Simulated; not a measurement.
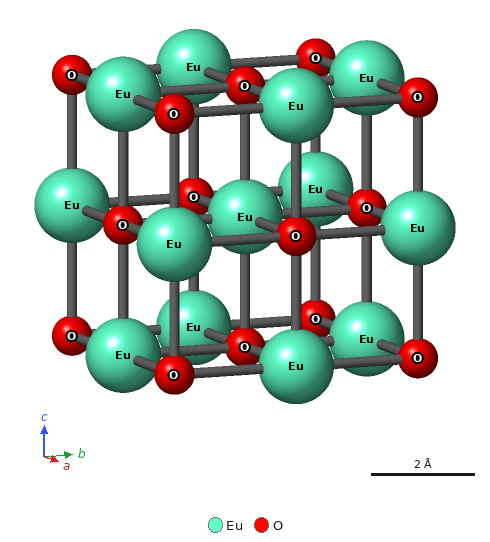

Figure 1. The structure as given in the input (ball-and-stick view of the cell 4 times as large as that of the calculation, set on its symmetry axes, seen slightly off an axis). Near neighbours in the crystal (not all of them lie inside the picture): Eu has 6 O at 2.57 Å; O has 6 Eu at 2.57 Å.

## EuO: single-point calculation (part 1 of 2)

System: EuO (Fm-3m, 2 atoms in the cell).
Method: DFT LDA+U, scalar-relativistic, plane waves, PAW, Ueff = 7 eV on Eu atom 1 f, spin-polarised.

The structure was built on a prototype by a generator; it need not be a known phase. It belongs to a series of runs on one base structure; here: site moments held. Figures and captions count atoms from 1; the log counts them from 0 in places.

Input file
```yaml
crystal:
  lattice:
    - [0.0, 2.57195197, 2.57195197]
    - [2.57195197, 0.0, 2.57195197]
    - [2.57195197, 2.57195197, 0.0]
  atoms:
    - { symbol: Eu, position: [0.5, 0.5, 0.5], spin: 4.05 }
    - { symbol: O, position: [0.0, 0.0, 0.0] }
basis:
  ecutwfc: 420
  ecutrho_ratio: 4
kpoints:
  mp_grid: { grid: [6, 6, 6] }
hamiltonian:
  xc: lda
  hubbard: { sites: [{ site: 0, l: f, u_eff: 7.0 }] }
scf:
  occupations: { method: gaussian, width: 0.05 }
  lower_state_search: "off"
  max_iter: 150
output:
  forces: true
  stress: true
  eigenvalues: true
  populations: true
  hubbard: { sites: [{ site: 0, l: f }] }
magnetization:
  spin_polarized: true
  spin_locking: { lock_spins: true }
```

Command:
```bash
dft run input.yaml --threads 2 --pin off --max-ram 3072MiB --backend cpu --events-out ev --progress --plain --runs-dir out
```

Log
```
Warning: output.stress: scf.convergence.dr2_threshold = 1e-7 eV (the SCF's general default) is looser than the 2e-10 eV advised for a printed stress (1e-10 eV for each atom of the cell: 2). What an SCF threshold leaves in a stress goes as its square root, and in the free energy as the threshold itself, and one threshold admits the most on a small cell: of the crystals measured, under no hybrid functional and no lock of the moments, on runs that ended without the residual-converged pass, on stresses that held no estimate of that error, the worst erred by over 100 MPa in a component at 1e-7 eV an atom and by under 5 at 1e-10. Set scf.convergence.dr2_threshold to 2e-10 eV or tighter. The threshold is an SCF's pass mark: one that does not reach it within its budget of iterations ends unconverged, or closes short of it on a stop that the run arms, and scf.convergence.dr2_threshold's page says what that costs each kind of run
Warning: output.stress: the lock of the moments that magnetization.spin_locking holds to the close lets an SCF meet its threshold on dr2 anywhere within the lock's freeze window, and the stress can move with the moments there: no threshold on dr2 bounds that. The window is the square root of the freeze energy over magnetization.spin_locking.lambda. Set magnetization.spin_locking.freeze_energy_tol to 1e-7 of magnetization.spin_locking.lambda or tighter (1e-7 eV at magnetization.spin_locking.lambda's default), and hold the SCF's own gates tight with it: the threshold on dr2 and, on a non-collinear run, whose gate on the magnetisation can be let go, scf.convergence.magnetization_residual_energy_tol, under 2e-7 eV over the cell's volume in cubic angstroms (a run under these bars is not thereby shown to hold its stress)
Eu: projections on atomic orbitals take those of the free atom [Kr 4d10] 4f7 5s2 5p6 5d0 6s2, of charge +0.00 (hamiltonian.pseudopotentials.projection_atoms); the dataset's partial waves leave at most 1.0e-3 of an orbital's norm unspanned inside its sphere
O: projections on atomic orbitals take those of the free atom [He] 2s2 2p4, of charge +0.00 (hamiltonian.pseudopotentials.projection_atoms); the dataset's partial waves leave at most 1.9e-8 of an orbital's norm unspanned inside its sphere
band count auto-derived: 19, from the close of a first SCF at 18 (N_el = 23.0; filled up to band 12; 18 by the electrons, moments and atoms)
Engine: dft, aarch64-unknown-linux-gnu
Pseudopotentials: kind: paw
Pseudopotential: Eu, paw, valence charge 17, recommended cutoff 420 eV (normal), Eu.paw
Pseudopotential: O, paw, valence charge 6, recommended cutoff 420 eV (normal), O.paw
Functional definition: SPW92
  exchange = slater_x
  correlation = pw_c
Crystal: 2 atoms, lattice volume = 34.027 Å³
Basis set: ecut = 420 eV, 645 PW (Γ)
Bands: 18, of which v1, the nominal top of the filled ones, is band 12 counted from 1 (11 counted from 0)
Symmetry: 48 space group operations
Space group: Fm-3m (ITA 225), of the structure as read, at distance tolerance 3.2e-5 Å
Magnetic group: BNS 225.116 (UNI 1618), of the structure as read, at distance tolerance 3.2e-5 Å
k-points: 16 of 216
Non-local potential: Eu, projectors of the file, l = 0: 3, l = 1: 2, l = 2: 2, l = 3: 3
Non-local potential: O, projectors of the file, l = 0: 2, l = 1: 2, l = 2: 1
PAW form: soft (Blöchl's): semilocal exchange-correlation on the pseudo side does not see the compensation charge
PAW frozen core: Eu, regenerated for the run's functional, and the local potential with it (the file was generated under x = pbe(κ = 0.804, μ = 0.2195149727645171), c = pbe(β = 0.06672455060314922))
PAW frozen core: O, regenerated for the run's functional, and the local potential with it (the file was generated under x = pbe(κ = 0.804, μ = 0.2195149727645171), c = pbe(β = 0.06672455060314922))
PAW one-centre angular grid: Eu, 590 points (default); XC on 64 Gauss nodes
PAW one-centre angular grid: O, 110 points (default); XC on 64 Gauss nodes
Initial density: superposition of atomic densities (chi_scale 0.1, normalization cell)
Starting moments: Σ|m| = 4.05 μB on 1 of 2 sites
Initial wavefunctions: pseudopotential atomic-orbital guess
Functional: x = slater, c = lda
SCF iter   1: F=-9125.792471 eV  HF=-9125.386323 eV  |F-HF|=4.06e-1  |Δ(HF+E_count)|=         —  Δρ=4.52e-1 (↑4.52e-1 ↓3.66e-1)  dr2=6.50e0  dr2_m=5.12e1  M=7.000 μB ∫|m|=7.199 μB  β_m=0.30  ethr=3.10e-3  ⟨swp⟩=5.5  Hψ=2347  notcnv=0
preconditioner: auto → none  [insulator: Δε(μ)=1.737 eV  Ē_g=14.581 eV  σ=0.050 eV  W_gap=1.00  n_scr=14 (ndim 8)  ℏωp=29.2 eV  f_vac=0.000  D(μ)=0.00/eV (n_scr^D=0)  ε∞_Penn≈5.0]
SCF iter   2: F=-9122.081301 eV  HF=-9119.745299 eV  |F-HF|=2.34e0  |Δ(HF+E_count)|=    5.64e0  Δρ=2.59e-1 (↑2.59e-1 ↓2.56e-1)  dr2=2.19e-1  dr2_m=2.05e1  M=6.972 μB ∫|m|=7.081 μB  β_m=0.51  ethr=3.10e-3  ⟨swp⟩=3.3  Hψ=1584  notcnv=0  defer=38
SCF iter   3: F=-9116.054112 eV  HF=-9123.390230 eV  |F-HF|=7.34e0  |Δ(HF+E_count)|=    3.64e0  Δρ=1.46e-1 (↑1.46e-1 ↓8.60e-2)  dr2=7.70e0  dr2_m=2.27e0  M=6.972 μB ∫|m|=6.972 μB  β_m=0.44  ethr=9.51e-4  ⟨swp⟩=4.8  Hψ=2208  notcnv=0  defer=23
SCF iter   4: F=-9122.650502 eV  HF=-9123.711445 eV  |F-HF|=1.06e0  |Δ(HF+E_count)|=   3.21e-1  Δρ=7.79e-2 (↑7.79e-2 ↓2.48e-2)  dr2=1.55e0  dr2_m=5.62e-1  M=5.975 μB ∫|m|=5.975 μB  β_m=0.39  ethr=9.51e-4  ⟨swp⟩=4.5  Hψ=1901  notcnv=0  defer=26
SCF iter   5: F=-9122.908450 eV  HF=-9123.542306 eV  |F-HF|=6.34e-1  |Δ(HF+E_count)|=   1.69e-1  Δρ=6.29e-2 (↑6.29e-2 ↓2.44e-2)  dr2=1.03e0  dr2_m=3.82e-1  M=6.074 μB ∫|m|=6.074 μB  β_m=0.69  ethr=9.51e-4  ⟨swp⟩=2.2  Hψ=823  notcnv=0  defer=25
SCF iter   6: F=-9121.954536 eV  HF=-9122.445116 eV  |F-HF|=4.91e-1  |Δ(HF+E_count)|=    1.10e0  Δρ=4.49e-2 (↑4.49e-2 ↓9.68e-3)  dr2=5.99e-1  dr2_m=1.64e-1  M=6.074 μB ∫|m|=6.074 μB  β_m=0.75  ethr=9.51e-4  ⟨swp⟩=3.1  Hψ=1167  notcnv=0  defer=24
SCF iter   7: F=-9121.855468 eV  HF=-9122.020543 eV  |F-HF|=1.65e-1  |Δ(HF+E_count)|=   4.25e-1  Δρ=2.90e-2 (↑2.90e-2 ↓5.76e-3)  dr2=2.00e-1  dr2_m=7.80e-2  M=6.074 μB ∫|m|=6.112 μB  β_m=0.87  ethr=9.51e-4  ⟨swp⟩=2.5  Hψ=975  notcnv=0  defer=23
SCF iter   8: F=-9121.635305 eV  HF=-9121.641590 eV  |F-HF|=6.28e-3  |Δ(HF+E_count)|=   3.79e-1  Δρ=7.79e-3 (↑7.79e-3 ↓2.09e-3)  dr2=1.40e-2  dr2_m=5.55e-3  M=6.328 μB ∫|m|=6.353 μB  β_m=0.81  ethr=8.69e-4  ⟨swp⟩=2.8  Hψ=1038  notcnv=0  defer=23
SCF iter   9: F=-9121.771852 eV  HF=-9121.776633 eV  |F-HF|=4.78e-3  |Δ(HF+E_count)|=   1.35e-1  Δρ=3.95e-3 (↑3.95e-3 ↓9.00e-4)  dr2=5.08e-3  dr2_m=1.19e-3  M=6.335 μB ∫|m|=6.348 μB  β_m=0.74  ethr=6.07e-5  ⟨swp⟩=2.3  Hψ=876  notcnv=0  defer=23
SCF iter  10: F=-9121.789784 eV  HF=-9121.790053 eV  |F-HF|=2.69e-4  |Δ(HF+E_count)|=   1.34e-2  Δρ=1.15e-3 (↑1.15e-3 ↓2.62e-4)  dr2=3.36e-4  dr2_m=1.12e-4  M=6.295 μB ∫|m|=6.310 μB  β_m=0.72  ethr=2.21e-5  ⟨swp⟩=2.1  Hψ=781  notcnv=0  defer=23
SCF iter  11: F=-9121.784610 eV  HF=-9121.784616 eV  |F-HF|=5.66e-6  |Δ(HF+E_count)|=   5.44e-3  Δρ=1.77e-4 (↑1.77e-4 ↓2.18e-5)  dr2=7.96e-6  dr2_m=2.75e-6  M=6.302 μB ∫|m|=6.317 μB  β_m=0.72  ethr=1.46e-6  ⟨swp⟩=1.3  Hψ=692  notcnv=0  defer=23
SCF iter  12: F=-9121.782932 eV  HF=-9121.782933 eV  |F-HF|=1.26e-6  |Δ(HF+E_count)|=   1.68e-3  Δρ=9.91e-5 (↑9.91e-5 ↓2.49e-5)  dr2=2.39e-6  dr2_m=8.34e-7  M=6.304 μB ∫|m|=6.319 μB  β_m=0.86  ethr=3.46e-8  ⟨swp⟩=2.1  Hψ=785  notcnv=0  defer=23
SCF iter  13: F=-9121.783795 eV  HF=-9121.783796 eV  |F-HF|=7.06e-7  |Δ(HF+E_count)|=   8.62e-4  Δρ=6.33e-5 (↑6.33e-5 ↓1.36e-5)  dr2=9.88e-7  dr2_m=3.39e-7  M=6.304 μB ∫|m|=6.319 μB  β_m=0.64  ethr=1.04e-8  ⟨swp⟩=1.2  Hψ=603  notcnv=0  defer=23
SCF iter  14: F=-9121.784335 eV  HF=-9121.784335 eV  |F-HF|=2.37e-8  |Δ(HF+E_count)|=   5.39e-4  Δρ=1.16e-5 (↑1.16e-5 ↓2.52e-6)  dr2=3.35e-8  dr2_m=1.21e-8  M=6.304 μB ∫|m|=6.318 μB  β_m=0.82  ethr=4.35e-10  ⟨swp⟩=7.7  Hψ=2895  notcnv=0
SCF iter  15: F=-9121.784441 eV  HF=-9121.784441 eV  |F-HF|=1.21e-9  |Δ(HF+E_count)|=   1.06e-4  Δρ=2.56e-6 (↑2.56e-6 ↓4.96e-7)  dr2=1.56e-9  dr2_m=5.82e-10  M=6.304 μB ∫|m|=6.318 μB  β_m=0.91  ethr=1.46e-10  ⟨swp⟩=2.2  Hψ=1700  notcnv=0
SCF iter  16: F=-9121.784464 eV  HF=-9121.784464 eV  |F-HF|=1.27e-11  |Δ(HF+E_count)|=   2.31e-5  Δρ=2.56e-7 (↑2.56e-7 ↓5.49e-8)  dr2=1.65e-11  dr2_m=5.81e-12  M=6.304 μB ∫|m|=6.318 μB  ethr=6.79e-12  ⟨swp⟩=1.1  Hψ=1444  notcnv=0
Constraint outer step 1 at iter 16: max|Δm| = 1.98e0 μB  λ_eff = 1.000 eV/μB²  [c0 t0: gradient δμ = +3.956e0 eV/μB]
Mixer restart at iter 16: flushing history
SCF iter  17: F=-9223.954399 eV  HF=-9151.497889 eV  |F-HF|=7.25e1  |Δ(HF+E_count)|=         —  Δρ=1.05e0 (↑1.02e0 ↓1.05e0)  dr2=3.69e-1  dr2_m=3.33e2  M=-7.000 μB ∫|m|=7.767 μB  β_m=0.91  ethr=1.00e-12  ⟨swp⟩=10.3  Hψ=4883  notcnv=1  defer=18
SCF iter  18: F=-9331.865190 eV  HF=-9263.155214 eV  |F-HF|=6.87e1  |Δ(HF+E_count)|=    1.12e2  Δρ=1.05e0 (↑1.05e0 ↓9.86e-1)  dr2=1.00e0  dr2_m=3.22e2  M=7.829 μB ∫|m|=8.848 μB  β_m=0.00  ethr=1.61e-3  ⟨swp⟩=6.8  Hψ=2763  notcnv=0  defer=45
SCF iter  19: F=-9332.397488 eV  HF=-9263.688016 eV  |F-HF|=6.87e1  |Δ(HF+E_count)|=   5.33e-1  Δρ=1.05e0 (↑1.05e0 ↓9.89e-1)  dr2=2.15e0  dr2_m=3.24e2  M=8.891 μB ∫|m|=9.037 μB  β_m=0.00  ethr=1.61e-3  ⟨swp⟩=3.8  Hψ=1118  notcnv=0  defer=3
SCF iter  20: F=-9332.374237 eV  HF=-9263.694466 eV  |F-HF|=6.87e1  |Δ(HF+E_count)|=   6.45e-3  Δρ=1.05e0 (↑1.05e0 ↓9.89e-1)  dr2=2.17e0  dr2_m=3.24e2  M=8.892 μB ∫|m|=9.038 μB  β_m=0.00  ethr=1.61e-3  ⟨swp⟩=1.0  Hψ=752  notcnv=0  defer=2
SCF iter  21: F=-9332.173490 eV  HF=-9263.489365 eV  |F-HF|=6.87e1  |Δ(HF+E_count)|=   2.05e-1  Δρ=1.05e0 (↑1.05e0 ↓9.89e-1)  dr2=2.13e0  dr2_m=3.24e2  M=8.889 μB ∫|m|=9.035 μB  β_m=0.00  ethr=1.61e-3  ⟨swp⟩=1.0  Hψ=693  notcnv=0  defer=2
SCF iter  22: F=-9331.336900 eV  HF=-9262.849010 eV  |F-HF|=6.85e1  |Δ(HF+E_count)|=   6.40e-1  Δρ=1.05e0 (↑1.05e0 ↓9.88e-1)  dr2=2.10e0  dr2_m=3.23e2  M=8.881 μB ∫|m|=9.024 μB  β_m=0.00  ethr=1.61e-3  ⟨swp⟩=1.0  Hψ=517  notcnv=0  defer=2
SCF iter  23: F=-9329.713612 eV  HF=-9261.624105 eV  |F-HF|=6.81e1  |Δ(HF+E_count)|=    1.22e0  Δρ=1.05e0 (↑1.05e0 ↓9.84e-1)  dr2=2.02e0  dr2_m=3.21e2  M=8.838 μB ∫|m|=8.994 μB  β_m=0.00  ethr=1.61e-3  ⟨swp⟩=1.1  Hψ=518  notcnv=0  defer=2
SCF iter  24: F=-9333.244287 eV  HF=-9264.856481 eV  |F-HF|=6.84e1  |Δ(HF+E_count)|=    3.23e0  Δρ=1.05e0 (↑1.05e0 ↓9.86e-1)  dr2=2.33e0  dr2_m=3.22e2  M=8.993 μB ∫|m|=9.090 μB  β_m=0.00  ethr=1.61e-3  ⟨swp⟩=2.5  Hψ=721  notcnv=0  defer=2
SCF iter  25: F=-9332.274106 eV  HF=-9264.491260 eV  |F-HF|=6.78e1  |Δ(HF+E_count)|=   3.65e-1  Δρ=1.04e0 (↑1.04e0 ↓9.83e-1)  dr2=2.44e0  dr2_m=3.18e2  M=8.992 μB ∫|m|=9.101 μB  β_m=0.00  ethr=1.61e-3  ⟨swp⟩=2.3  Hψ=712  notcnv=0  defer=3
SCF iter  26: F=-9326.814138 eV  HF=-9261.612607 eV  |F-HF|=6.52e1  |Δ(HF+E_count)|=    2.88e0  Δρ=1.00e0 (↑1.00e0 ↓9.72e-1)  dr2=2.76e0  dr2_m=3.04e2  M=8.913 μB ∫|m|=9.088 μB  β_m=0.00  ethr=1.61e-3  ⟨swp⟩=3.3  Hψ=1218  notcnv=0  defer=2
SCF iter  27: F=-9326.407718 eV  HF=-9263.748224 eV  |F-HF|=6.27e1  |Δ(HF+E_count)|=    2.14e0  Δρ=9.63e-1 (↑9.49e-1 ↓9.63e-1)  dr2=2.23e0  dr2_m=2.85e2  M=8.569 μB ∫|m|=9.027 μB  β_m=0.00  ethr=1.61e-3  ⟨swp⟩=3.9  Hψ=1443  notcnv=0  defer=57
SCF iter  28: F=-9191.137532 eV  HF=-9252.334586 eV  |F-HF|=6.12e1  |Δ(HF+E_count)|=    1.14e1  Δρ=9.39e-1 (↑3.92e-1 ↓9.39e-1)  dr2=9.78e1  dr2_m=1.32e2  M=7.000 μB ∫|m|=7.620 μB  β_m=0.01  ethr=1.61e-3  ⟨swp⟩=6.0  Hψ=1951  notcnv=0  defer=59
SCF iter  29: F=-9130.123552 eV  HF=-9316.798245 eV  |F-HF|=1.87e2  |Δ(HF+E_count)|=    6.45e1  Δρ=9.07e-1 (↑3.52e-1 ↓9.07e-1)  dr2=2.20e2  dr2_m=8.11e1  M=5.949 μB ∫|m|=6.506 μB  β_m=0.08  ethr=1.61e-3  ⟨swp⟩=6.6  Hψ=2343  notcnv=0  defer=57
SCF iter  30: F=-9068.868669 eV  HF=-9260.282857 eV  |F-HF|=1.91e2  |Δ(HF+E_count)|=    5.65e1  Δρ=7.86e-1 (↑3.15e-1 ↓7.86e-1)  dr2=2.16e2  dr2_m=4.86e1  M=5.833 μB ∫|m|=6.344 μB  β_m=0.22  ethr=1.61e-3  ⟨swp⟩=5.8  Hψ=2099  notcnv=0  defer=53
SCF iter  31: F=-9171.566265 eV  HF=-9156.958818 eV  |F-HF|=1.46e1  |Δ(HF+E_count)|=    1.03e2  Δρ=5.39e-1 (↑5.39e-1 ↓4.45e-1)  dr2=5.00e0  dr2_m=7.53e1  M=7.000 μB ∫|m|=7.797 μB  β_m=0.46  ethr=1.61e-3  ⟨swp⟩=7.9  Hψ=3497  notcnv=0  defer=39
SCF iter  32: F=-9106.494637 eV  HF=-9113.697241 eV  |F-HF|=7.20e0  |Δ(HF+E_count)|=    4.33e1  Δρ=1.56e-1 (↑1.56e-1 ↓1.38e-1)  dr2=1.03e1  dr2_m=4.92e0  M=6.639 μB ∫|m|=6.787 μB  β_m=0.70  ethr=1.61e-3  ⟨swp⟩=6.6  Hψ=2480  notcnv=0  defer=36
SCF iter  33: F=-9205.514991 eV  HF=-9137.773669 eV  |F-HF|=6.77e1  |Δ(HF+E_count)|=    2.41e1  Δρ=1.06e0 (↑9.79e-1 ↓1.06e0)  dr2=2.33e0  dr2_m=3.23e2  M=-7.000 μB ∫|m|=7.184 μB  β_m=0.16  ethr=1.61e-3  ⟨swp⟩=5.3  Hψ=2047  notcnv=0  defer=43  recentre
SCF iter  34: F=-9099.528625 eV  HF=-9112.936638 eV  |F-HF|=1.34e1  |Δ(HF+E_count)|=    2.48e1  Δρ=1.79e-1 (↑8.78e-2 ↓1.79e-1)  dr2=1.64e1  dr2_m=1.80e0  M=4.569 μB ∫|m|=4.920 μB  β_m=0.41  ethr=1.61e-3  ⟨swp⟩=5.1  Hψ=2143  notcnv=0  defer=29
SCF iter  35: F=-9120.911346 eV  HF=-9113.925797 eV  |F-HF|=6.99e0  |Δ(HF+E_count)|=   9.89e-1  Δρ=3.37e-1 (↑3.32e-1 ↓3.37e-1)  dr2=8.98e-1  dr2_m=3.48e1  M=6.685 μB ∫|m|=6.762 μB  β_m=0.71  ethr=1.61e-3  ⟨swp⟩=4.4  Hψ=1679  notcnv=0  defer=21  recentre
SCF iter  36: F=-9109.007725 eV  HF=-9112.061764 eV  |F-HF|=3.05e0  |Δ(HF+E_count)|=    1.86e0  Δρ=2.44e-1 (↑1.02e-1 ↓2.44e-1)  dr2=6.60e0  dr2_m=9.20e0  M=5.282 μB ∫|m|=5.285 μB  β_m=0.85  ethr=1.61e-3  ⟨swp⟩=3.6  Hψ=1541  notcnv=0  defer=23
SCF iter  37: F=-9114.648930 eV  HF=-9112.880549 eV  |F-HF|=1.77e0  |Δ(HF+E_count)|=   8.19e-1  Δρ=1.81e-1 (↑1.21e-1 ↓1.81e-1)  dr2=1.04e0  dr2_m=7.08e0  M=5.185 μB ∫|m|=5.270 μB  β_m=0.93  ethr=1.61e-3  ⟨swp⟩=3.2  Hψ=1303  notcnv=0  defer=23
SCF iter  38: F=-9105.632466 eV  HF=-9115.539980 eV  |F-HF|=9.91e0  |Δ(HF+E_count)|=    2.66e0  Δρ=1.16e-1 (↑8.69e-2 ↓1.16e-1)  dr2=1.12e1  dr2_m=1.84e-1  M=3.379 μB ∫|m|=3.488 μB  β_m=0.96  ethr=1.61e-3  ⟨swp⟩=4.9  Hψ=1676  notcnv=0  defer=26
SCF iter  39: F=-9116.831265 eV  HF=-9116.585553 eV  |F-HF|=2.46e-1  |Δ(HF+E_count)|=    1.05e0  Δρ=5.88e-2 (↑3.73e-2 ↓5.88e-2)  dr2=1.48e-1  dr2_m=7.18e-1  M=4.110 μB ∫|m|=4.291 μB  β_m=0.98  ethr=1.61e-3  ⟨swp⟩=4.4  Hψ=1619  notcnv=0  defer=23
SCF iter  40: F=-9116.895348 eV  HF=-9116.880005 eV  |F-HF|=1.53e-2  |Δ(HF+E_count)|=   2.94e-1  Δρ=5.30e-2 (↑2.74e-2 ↓5.30e-2)  dr2=2.01e-1  dr2_m=4.91e-1  M=4.074 μB ∫|m|=4.263 μB  β_m=0.82  ethr=6.45e-4  ⟨swp⟩=2.8  Hψ=1072  notcnv=0  defer=22
SCF iter  41: F=-9117.399378 eV  HF=-9117.139227 eV  |F-HF|=2.60e-1  |Δ(HF+E_count)|=   2.59e-1  Δρ=3.58e-2 (↑3.58e-2 ↓3.53e-2)  dr2=2.90e-2  dr2_m=3.80e-1  M=4.175 μB ∫|m|=4.402 μB  β_m=0.91  ethr=6.45e-4  ⟨swp⟩=3.1  Hψ=1094  notcnv=0  defer=21
SCF iter  42: F=-9117.221078 eV  HF=-9116.746642 eV  |F-HF|=4.74e-1  |Δ(HF+E_count)|=   3.93e-1  Δρ=6.28e-2 (↑6.28e-2 ↓4.75e-2)  dr2=1.06e-1  dr2_m=9.25e-1  M=4.401 μB ∫|m|=4.537 μB  β_m=0.95  ethr=1.26e-4  ⟨swp⟩=3.0  Hψ=1298  notcnv=0  defer=24  recentre
SCF iter  43: F=-9117.146044 eV  HF=-9117.578581 eV  |F-HF|=4.33e-1  |Δ(HF+E_count)|=   8.32e-1  Δρ=5.60e-2 (↑5.60e-2 ↓3.21e-2)  dr2=6.69e-1  dr2_m=4.84e-1  M=4.439 μB ∫|m|=4.584 μB  β_m=0.74  ethr=1.26e-4  ⟨swp⟩=4.1  Hψ=1392  notcnv=0  defer=24
SCF iter  44: F=-9118.017410 eV  HF=-9117.998908 eV  |F-HF|=1.85e-2  |Δ(HF+E_count)|=   4.20e-1  Δρ=1.16e-2 (↑1.16e-2 ↓9.04e-3)  dr2=2.88e-3  dr2_m=3.25e-2  M=4.075 μB ∫|m|=4.377 μB  β_m=0.79  ethr=1.26e-4  ⟨swp⟩=3.4  Hψ=1444  notcnv=0  defer=22
SCF iter  45: F=-9118.111501 eV  HF=-9118.103136 eV  |F-HF|=8.36e-3  |Δ(HF+E_count)|=   1.04e-1  Δρ=8.88e-3 (↑8.88e-3 ↓6.28e-3)  dr2=2.27e-3  dr2_m=1.75e-2  M=4.074 μB ∫|m|=4.380 μB  β_m=0.89  ethr=1.25e-5  ⟨swp⟩=1.9  Hψ=810  notcnv=0  defer=22
SCF iter  46: F=-9118.316897 eV  HF=-9118.319847 eV  |F-HF|=2.95e-3  |Δ(HF+E_count)|=   2.17e-1  Δρ=3.67e-3 (↑3.67e-3 ↓7.28e-4)  dr2=3.62e-3  dr2_m=1.15e-3  M=4.074 μB ∫|m|=4.385 μB  β_m=0.95  ethr=9.88e-6  ⟨swp⟩=2.5  Hψ=1006  notcnv=0  defer=22
SCF iter  47: F=-9118.329999 eV  HF=-9118.330420 eV  |F-HF|=4.20e-4  |Δ(HF+E_count)|=   1.06e-2  Δρ=1.67e-3 (↑1.67e-3 ↓9.24e-4)  dr2=8.00e-4  dr2_m=3.38e-4  M=4.074 μB ∫|m|=4.374 μB  ethr=9.88e-6  ⟨swp⟩=2.6  Hψ=1027  notcnv=0  defer=23
Constraint outer step 2 at iter 47: max|Δm| = 1.11e-1 μB  λ_eff = 1.000 eV/μB²  [c0 t0: secant δμ = -2.108e-1 eV/μB]
Mixer restart at iter 47: flushing history
```

The run behind this (2 atoms in its input) took 6.5 s of wall time on 2 threads of Arm Neoverse V1, with a peak memory of 0.3 GiB. The host was shared, so the time is rough. The program was a development build.
